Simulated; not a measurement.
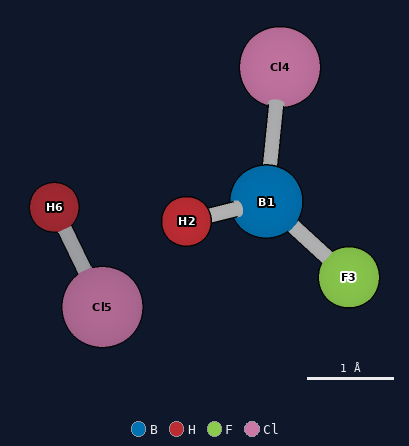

Figure 1. The starting structure (ball-and-stick view, seen at a tilt; atoms are numbered from 1 in the order of the input). Bond lengths as drawn: B–Cl 1.77 Å, B–F 1.32 Å, B–H 1.20 Å and Cl–H 1.30 Å.

## Run report: BH2Cl2F, nudged elastic band

BH2Cl2F, computed with RKS B3LYP-D4/cc-pVDZ.

It belongs to a series of runs on one base structure; here: band between the two ends. Figures and captions count atoms from 1; the log counts them from 0 in places.

Input file
```yaml
crystal:
  periodic: [false, false, false]
  atoms:
    - { symbol: B, position_ang: [0.041478, 0.422738, -0.186019] }
    - { symbol: H, position_ang: [0.28727, 0.913488, 0.877656] }
    - { symbol: F, position_ang: [1.005912, 0.146353, -1.05121] }
    - { symbol: Cl, position_ang: [-1.632289, 0.124878, -0.670462] }
    - { symbol: Cl, position_ang: [0.322627, -2.372231, 1.457122] }
    - { symbol: H, position_ang: [-0.887596, -2.135024, 1.862612] }
basis:
  gaussian: { orbitals: cc-pVDZ }
hamiltonian:
  xc: b3lyp
  dispersion: d4
neb:
  order_check: false
  images: 5
  f_tol: 0.05
  max_iterations: 60
  final_atoms:
    - { symbol: B, position_ang: [-0.01053996, -0.74137567, -0.57758802] }
    - { symbol: H, position_ang: [-0.03879572, 0.44198618, 2.19810331] }
    - { symbol: F, position_ang: [0.92628428, 0.18913487, -0.47211364] }
    - { symbol: Cl, position_ang: [-1.62012713, -0.27832447, -1.10303153] }
    - { symbol: Cl, position_ang: [0.3913949, -2.40802931, -0.19972286] }
    - { symbol: H, position_ang: [-0.51081436, -0.10318961, 2.44405174] }
  initial_path:
    images:
      - { positions_ang: [[0.041478, 0.422738, -0.186019], [0.28727, 0.913488, 0.877656], [1.005912, 0.146353, -1.05121], [-1.632289, 0.124878, -0.670462], [0.322627, -2.372231, 1.457122], [-0.887596, -2.135024, 1.862612]] }
      - { positions_ang: [[0.00951987, 0.27702343, -0.13506237], [0.20375605, 0.63317027, 1.08566805], [1.01902438, 0.10372517, -0.95497877], [-1.65953411, 0.02800527, -0.73336448], [0.16233539, -2.25380505, 1.22802782], [-0.59769958, -1.68791709, 1.79940874]] }
      - { positions_ang: [[-0.02243826, 0.13130885, -0.08410573], [0.12024209, 0.35285255, 1.2936801], [1.03213677, 0.06109733, -0.85874754], [-1.68677923, -0.06886745, -0.79626696], [0.00204379, -2.1353791, 0.99893364], [-0.30780316, -1.24081018, 1.73620549]] }
      - { positions_ang: [[-0.05439639, -0.01440572, -0.0331491], [0.03672814, 0.07253482, 1.50169215], [1.04524915, 0.0184695, -0.76251631], [-1.71402434, -0.16574018, -0.85916944], [-0.15824782, -2.01695315, 0.76983946], [-0.01790675, -0.79370326, 1.67300223]] }
      - { positions_ang: [[-0.03977758, -0.25672904, -0.21462874], [0.01155352, 0.19568528, 1.7338292], [1.00559419, 0.07535795, -0.66571542], [-1.68272527, -0.20326828, -0.9404568], [0.02496642, -2.14731187, 0.44665202], [-0.18220929, -0.56353205, 1.93001874]] }
      - { positions_ang: [[-0.02515877, -0.49905235, -0.39610838], [-0.0136211, 0.31883573, 1.96596626], [0.96593923, 0.13224641, -0.56891453], [-1.6514262, -0.24079637, -1.02174417], [0.20818066, -2.27767059, 0.12346458], [-0.34651182, -0.33336083, 2.18703524]] }
      - { positions_ang: [[-0.01053996, -0.74137567, -0.57758802], [-0.03879572, 0.44198618, 2.19810331], [0.92628428, 0.18913487, -0.47211364], [-1.62012713, -0.27832447, -1.10303153], [0.3913949, -2.40802931, -0.19972286], [-0.51081436, -0.10318961, 2.44405174]] }
```

Run on 1 thread of Arm Neoverse V2, 24 GiB of memory available, shared host.

Command:
```bash
dft run input.yaml --threads 1 --pin off --max-ram 2048MiB --backend cpu --events-out ev --progress --plain --runs-dir out
```

Output
```
Engine: dft, aarch64-unknown-linux-gnu
Functional definition: B3LYP
  parameter a0 = 0.2
  parameter ax = 0.72
  parameter ac = 0.81
  exchange = (1 - a0 - ax)*slater_x + ax*b88_x + a0*exact_x
  correlation = (1 - ac)*vwn_rpa_c + ac*lyp_c
809 factors; integrals over basis functions are off by at most 3.5e-4 eV
mean field evaluation 1: about -28473.7107 eV, gradient 2.5e1 eV
mean field evaluation 2: about -28472.6788 eV, gradient 3.8e1 eV
mean field evaluation 4: about -28474.8330 eV, gradient 7.0e-1 eV
mean field evaluation 8: about -28474.8671 eV, gradient 4.4e-2 eV
mean field -28474.86712120 eV, -1046.4320657458 hartree, gradient 2.8e-5 eV, S^2 0.000000; 0 other end points of the search recorded, 0 dependent functions left out
the calculation of the forces begins
reference -28474.86733978 eV, -1046.4320737787 hartree; 25, 25 occupied and 49, 49 virtual orbitals, 809 factors
805 factors; integrals over basis functions are off by at most 1.2e-3 eV
mean field evaluation 16: about -28472.9626 eV, gradient 4.0e1 eV
mean field -28475.37419965 eV, -1046.4507005353 hartree, gradient 2.4e-5 eV, S^2 0.000000; 0 other end points of the search recorded, 0 dependent functions left out
[... from here on the field's lines of each further geometry are left out, up to the last ...]
NEB iter   1: max|band force component| = 7.925e0 eV/Å  barrier→ = 2.5994 eV  barrier← = 3.1356 eV  Δτ_max = 0.1966 Å  (170 SCF iters)
NEB iter   2: max|band force component| = 3.015e0 eV/Å  barrier→ = 1.4140 eV  barrier← = 1.9501 eV  Δτ_max = 0.1992 Å  (169 SCF iters)
NEB iter   3: max|band force component| = 1.247e0 eV/Å  barrier→ = 1.1460 eV  barrier← = 1.6821 eV  Δτ_max = 0.1880 Å  (159 SCF iters)
NEB iter   4: max|band force component| = 3.683e0 eV/Å  barrier→ = 1.0990 eV  barrier← = 1.6351 eV  Δτ_max = 0.1022 Å  (150 SCF iters)
NEB iter   5: max|band force component| = 1.225e0 eV/Å  barrier→ = 1.0160 eV  barrier← = 1.5522 eV  Δτ_max = 0.1963 Å  (143 SCF iters)
NEB iter   6: max|band force component| = 1.771e0 eV/Å  barrier→ = 0.8491 eV  barrier← = 1.3853 eV  Δτ_max = 0.1034 Å  (139 SCF iters)
NEB iter   7: max|band force component| = 1.411e0 eV/Å  barrier→ = 0.7204 eV  barrier← = 1.2566 eV  Δτ_max = 0.0495 Å  (143 SCF iters)
NEB iter   8: max|band force component| = 7.593e-1 eV/Å  barrier→ = 0.7494 eV  barrier← = 1.2855 eV  Δτ_max = 0.0493 Å  (148 SCF iters)
NEB iter   9: max|band force component| = 5.546e-1 eV/Å  barrier→ = 0.7559 eV  barrier← = 1.2920 eV  Δτ_max = 0.0498 Å  (141 SCF iters)
NEB iter  10: max|band force component| = 1.037e0 eV/Å  barrier→ = 0.7109 eV  barrier← = 1.2471 eV  CI = image 3  Δτ_max = 0.0251 Å  (141 SCF iters)
NEB iter  11: max|band force component| = 1.042e0 eV/Å  barrier→ = 0.7646 eV  barrier← = 1.3007 eV  CI = image 3  Δτ_max = 0.0502 Å  (147 SCF iters)
NEB iter  12: max|band force component| = 9.787e-1 eV/Å  barrier→ = 0.8712 eV  barrier← = 1.4074 eV  CI = image 3  Δτ_max = 0.0503 Å  (145 SCF iters)
NEB iter  13: max|band force component| = 1.749e0 eV/Å  barrier→ = 0.9770 eV  barrier← = 1.5131 eV  CI = image 3  Δτ_max = 0.0251 Å  (146 SCF iters)
NEB iter  14: max|band force component| = 1.149e0 eV/Å  barrier→ = 1.0193 eV  barrier← = 1.5555 eV  CI = image 3  Δτ_max = 0.0505 Å  (142 SCF iters)
NEB iter  15: max|band force component| = 4.697e-1 eV/Å  barrier→ = 1.0740 eV  barrier← = 1.6102 eV  CI = image 3  Δτ_max = 0.1012 Å  (147 SCF iters)
NEB iter  16: max|band force component| = 2.664e0 eV/Å  barrier→ = 1.0826 eV  barrier← = 1.6188 eV  CI = image 3  Δτ_max = 0.0505 Å  (145 SCF iters)
NEB iter  17: max|band force component| = 6.426e-1 eV/Å  barrier→ = 1.0807 eV  barrier← = 1.6169 eV  CI = image 3  Δτ_max = 0.1026 Å  (130 SCF iters)
NEB iter  18: max|band force component| = 2.200e0 eV/Å  barrier→ = 1.0794 eV  barrier← = 1.6156 eV  CI = image 3  Δτ_max = 0.0494 Å  (138 SCF iters)
NEB iter  19: max|band force component| = 1.369e0 eV/Å  barrier→ = 1.0790 eV  barrier← = 1.6152 eV  CI = image 3  Δτ_max = 0.0250 Å  (131 SCF iters)
NEB iter  20: max|band force component| = 3.185e-1 eV/Å  barrier→ = 1.0788 eV  barrier← = 1.6150 eV  CI = image 3  Δτ_max = 0.0502 Å  (133 SCF iters)
NEB iter  21: max|band force component| = 7.194e-1 eV/Å  barrier→ = 1.0787 eV  barrier← = 1.6149 eV  CI = image 3  Δτ_max = 0.0251 Å  (140 SCF iters)
NEB iter  22: max|band force component| = 9.141e-1 eV/Å  barrier→ = 1.0787 eV  barrier← = 1.6149 eV  CI = image 3  Δτ_max = 0.0125 Å  (129 SCF iters)
NEB iter  23: max|band force component| = 3.292e-1 eV/Å  barrier→ = 1.0787 eV  barrier← = 1.6149 eV  CI = image 3  Δτ_max = 0.0250 Å  (130 SCF iters)
NEB iter  24: max|band force component| = 3.833e-1 eV/Å  barrier→ = 1.0787 eV  barrier← = 1.6149 eV  CI = image 3  Δτ_max = 0.0125 Å  (129 SCF iters)
NEB iter  25: max|band force component| = 3.260e-1 eV/Å  barrier→ = 1.0787 eV  barrier← = 1.6149 eV  CI = image 3  Δτ_max = 0.0063 Å  (119 SCF iters)
NEB iter  26: max|band force component| = 2.362e-1 eV/Å  barrier→ = 1.0787 eV  barrier← = 1.6149 eV  CI = image 3  Δτ_max = 0.0063 Å  (127 SCF iters)
the calculation of the forces begins
reference -28475.31405697 eV, -1046.4484903327 hartree; 25, 25 occupied and 49, 49 virtual orbitals, 809 factors
810 factors; integrals over basis functions are off by at most 1.1e-3 eV
mean field -28473.74459490 eV, -1046.3908136654 hartree, gradient 9.2e-6 eV, S^2 0.000000; 1 other end points of the search recorded, 0 dependent functions left out
the calculation of the forces begins
reference -28473.74479664 eV, -1046.3908210789 hartree; 25, 25 occupied and 49, 49 virtual orbitals, 810 factors
NEB iter  27: max|band force component| = 4.379e-2 eV/Å  barrier→ = 1.0787 eV  barrier← = 1.6149 eV  CI = image 3  Δτ_max = 0.0000 Å  (253 SCF iters)
```

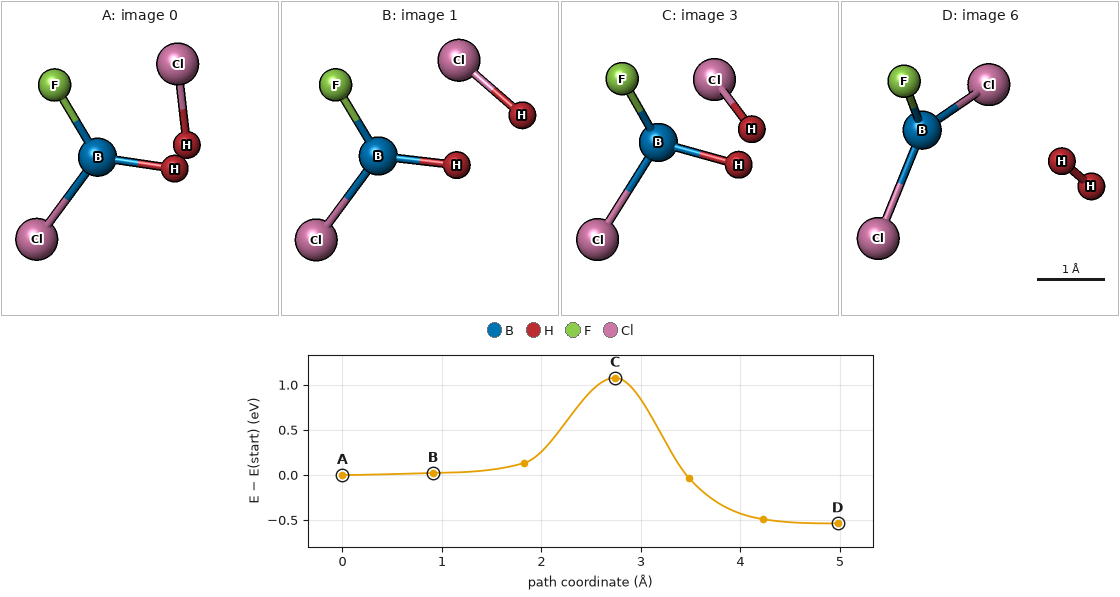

Figure 2. Images of the last band (counted from 0; ball-and-stick, seen at a tilt) above the energy along the path; the line is a cubic interpolation that uses the forces. The highest image is number 3, 1.079 eV above the start and 1.615 eV above the end (the climbing image); the end lies 0.536 eV below the start. The path is 4.98 Å long. The band converged in 27 iterations.

```
Total energy: -28473.95356838 eV, -1046.3984932991 hartree
Atom 0 at    -0.106865    -0.246163     0.051129 Å, force    -0.000414     0.000127     0.000364 eV/Å
Atom 1 at    -0.094852     0.274200     1.266821 Å, force    -0.000031    -0.000002    -0.000306 eV/Å
Atom 2 at     1.043957    -0.009350    -0.584770 Å, force     0.000134    -0.000080     0.000055 eV/Å
Atom 3 at    -1.672584     0.055106    -0.725844 Å, force     0.000092     0.000039    -0.000012 eV/Å
Atom 4 at    -0.010267    -2.218313     0.844875 Å, force     0.000064    -0.000171    -0.000069 eV/Å
Atom 5 at    -0.021988    -0.755278     1.437488 Å, force     0.000155     0.000086    -0.000032 eV/Å
Dipole moment:     0.002246     0.149984     0.350406 e Å
this run last wrote the band of iteration 27 to [file]
```

The last band as extended XYZ (Å, eV, eV/Å)
```
6
Properties=species:S:1:pos:R:3:forces:R:3 image=0 energy=-28475.03207
B     0.0415    0.4227   -0.1860    0.0134   0.0026  -0.0087
H     0.2873    0.9135    0.8777    0.0050  -0.0014  -0.0036
F     1.0059    0.1464   -1.0512   -0.0160   0.0017   0.0079
Cl   -1.6323    0.1249   -0.6705    0.0037  -0.0071   0.0098
Cl    0.3226   -2.3722    1.4571   -0.0226   0.0143   0.0155
H    -0.8876   -2.1350    1.8626    0.0166  -0.0101  -0.0209
6
Properties=species:S:1:pos:R:3:forces:R:3 image=1 energy=-28475.01003
B    -0.0333    0.3535   -0.1872    0.0207   0.0400  -0.0091
H     0.0758    0.6657    0.9650   -0.0020   0.0014  -0.0139
F     1.0401    0.1747   -0.9430    0.0125  -0.0082  -0.0002
Cl   -1.6230    0.2184   -0.9341   -0.0251  -0.0062   0.0021
Cl    0.0648   -2.5278    1.2148    0.0237  -0.0326  -0.0396
H    -0.3869   -1.7842    2.1743   -0.0299   0.0056   0.0606
6
Properties=species:S:1:pos:R:3:forces:R:3 image=2 energy=-28474.89837
B    -0.1064    0.1992   -0.0594   -0.0231   0.2106  -0.0428
H    -0.0600    0.4814    1.1110    0.0035   0.0674  -0.0745
F     1.0151    0.0255   -0.7399   -0.0027   0.0248  -0.0540
Cl   -1.6559    0.1435   -0.8834    0.0072   0.0235  -0.0446
Cl   -0.0387   -2.4750    1.1792    0.0087  -0.1355   0.1083
H    -0.0167   -1.2744    1.6822    0.0064  -0.1907   0.1076
6
Properties=species:S:1:pos:R:3:forces:R:3 image=3 energy=-28473.95337
B    -0.1069   -0.2462    0.0511   -0.0004   0.0001   0.0004
H    -0.0949    0.2742    1.2668    0.0000   0.0000  -0.0003
F     1.0440   -0.0094   -0.5848    0.0001  -0.0001   0.0001
Cl   -1.6726    0.0551   -0.7258    0.0001   0.0000   0.0000
Cl   -0.0103   -2.2183    0.8449    0.0001  -0.0002  -0.0001
H    -0.0220   -0.7553    1.4375    0.0002   0.0001   0.0000
6
Properties=species:S:1:pos:R:3:forces:R:3 image=4 energy=-28475.06866
B    -0.0748   -0.5795   -0.1704    0.0678  -0.6243  -0.4197
H    -0.1923    0.2958    1.5624   -0.0051   0.1405   0.4345
F     1.0136    0.1171   -0.4788   -0.0401  -0.0502   0.0404
Cl   -1.6472   -0.0083   -0.7410    0.0382  -0.0254   0.0221
Cl    0.1229   -2.2682    0.4283    0.0182  -0.0674  -0.5450
H    -0.0848   -0.4567    1.6894   -0.0790   0.6267   0.4676
6
Properties=species:S:1:pos:R:3:forces:R:3 image=5 energy=-28475.52235
B    -0.0276   -0.6760   -0.4364    0.0256  -0.0387  -0.0201
H    -0.2364    0.4004    1.9338    0.0023   0.0451   0.0898
F     0.9997    0.1552   -0.5251   -0.0148  -0.0222  -0.0359
Cl   -1.6291   -0.1081   -0.8780    0.0015  -0.0196  -0.0449
Cl    0.2540   -2.3317    0.0889   -0.0003  -0.0116  -0.0934
H    -0.2231   -0.3397    2.1065   -0.0143   0.0471   0.1045
6
Properties=species:S:1:pos:R:3:forces:R:3 image=6 energy=-28475.56825
B    -0.0105   -0.7414   -0.5776   -0.0040  -0.0045   0.0020
H    -0.0388    0.4420    2.1981   -0.0104  -0.0173   0.0081
F     0.9263    0.1891   -0.4721    0.0005  -0.0009   0.0000
Cl   -1.6201   -0.2783   -1.1030    0.0019  -0.0008  -0.0008
Cl    0.3914   -2.4080   -0.1997    0.0010   0.0057  -0.0022
H    -0.5108   -0.1032    2.4441    0.0109   0.0178  -0.0071
```

Summary

```tsv
quantity	value
outcome	converged
highest image above the start	1.079 eV
highest image above the end	1.615 eV
wall time	6 min
peak memory	0.14 GiB
```

Notes

Whether the highest image is a saddle point, and of what order, was not checked.
